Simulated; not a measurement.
## Electronic structure of CFGeO (doublet) in real space

The calculation's input:

```
crystal:
  periodic: [false, false, false]
  atoms:
    - symbol: C
      position_ang: [-3.592461, -1.720886, -2.523928]
    - symbol: F
      position_ang: [-3.224926, -3.306217, -0.034485]
    - symbol: Ge
      position_ang: [-2.532176, -3.638027, -1.613572]
    - symbol: O
      position_ang: [-2.608400, -1.201652, -2.173041]
basis:
  gaussian:
    orbitals: def2-TZVPD
output: {forces: true, orbitals: {seedname: orbitals}}
magnetization:
  spin_polarized: true
  initial_magnetization: 1
hamiltonian:
  xc: {name: PBE0}
```

Command:

```sh
dft run input.yaml --threads 1 --pin off --max-ram 2610MiB --events-out events.jsonl --progress --plain --runs-dir runs
```

Geometry: r2SCAN-D4/def2-SVP.

Method: isolated molecule in a Gaussian basis; Kohn-Sham density functional theory, functional PBE0.

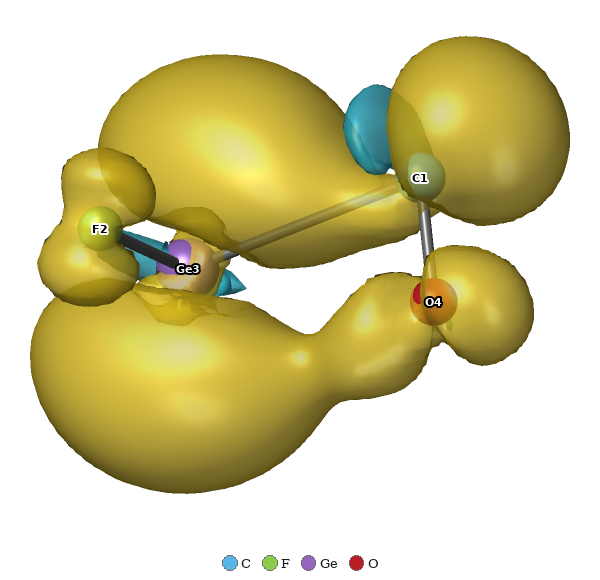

Figure 1. Isosurfaces of the spin density (α minus β) at +0.015 (yellow) and −0.015 e/Å³ (cyan), seen from one side.

Describe the spin distribution.

Answer. The unpaired spin (1 electron) lies mostly on Ge3 (about 0.6), C1 (about 0.3) and O4 (about 0.1), in electrons by Hirshfeld's partition.

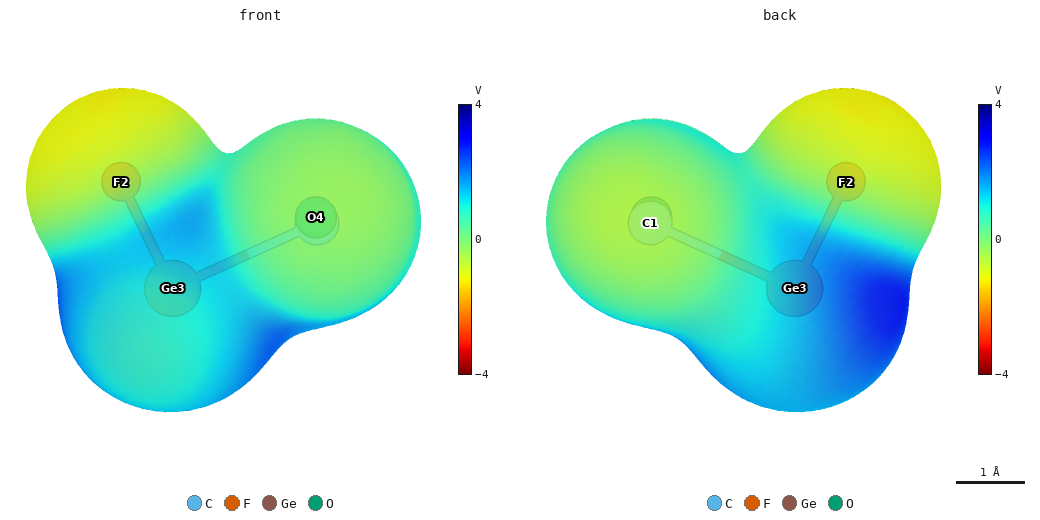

Figure 2. The electrostatic potential painted on the density surface at 0.004 e/bohr³, seen from the front and from behind; the colour scale runs from red (negative) to blue (positive).

Which sites attract a positive test charge, and which a negative one?

Answer. A positive charge is drawn to the negative regions and a negative charge to the positive ones. The most negative region (about −1.2 V) lies over F2, the most positive (about +3.1 V) over Ge3.

What dipole moment does the calculation give?

Answer. Its dipole moment is 2.04 D.

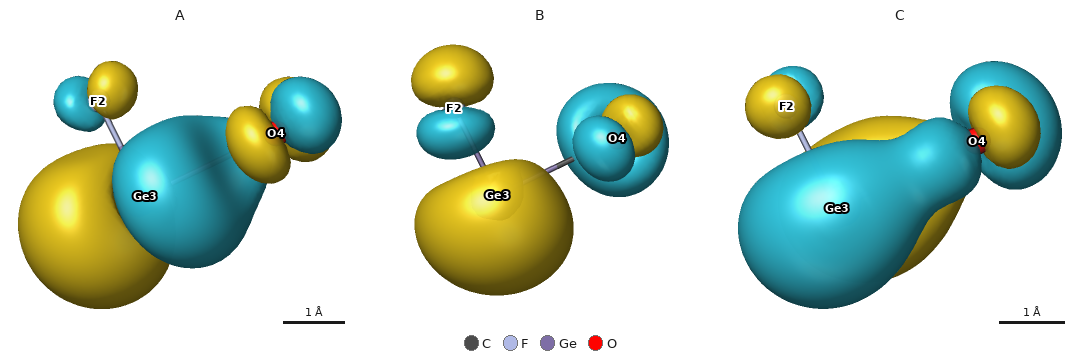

Figure 3. Three frontier orbitals at ±0.1 Å⁻³ᐟ² (yellow and cyan are the two phases), in no order.

Order the three orbitals by energy and name them. All are α orbitals.

Answer. B is the HOMO−1 (α) (−9.79 eV). By Hirshfeld shares it lies mainly on Ge3 (about 55 %), F2 (about 20 %), C1 (about 20 %) and O4 (about 10 %). C is the HOMO (α) (−5.53 eV). Its weight (Hirshfeld) is mainly on Ge3 (about 60 %), C1 (about 25 %) and O4 (about 10 %). A is the LUMO (α) (−2.54 eV). By Hirshfeld shares it lies mainly on Ge3 (about 70 %), O4 (about 15 %) and C1 (about 10 %).

What is the gap between the highest occupied and lowest empty α orbitals?

Answer. 2.99 eV between the orbital energies.

Cost: the run behind this (4 atoms in its input) needed 7.5 s (wall time) on one thread of Intel Xeon 6975P-C (Granite Rapids). The host was shared, and the program was a development build.
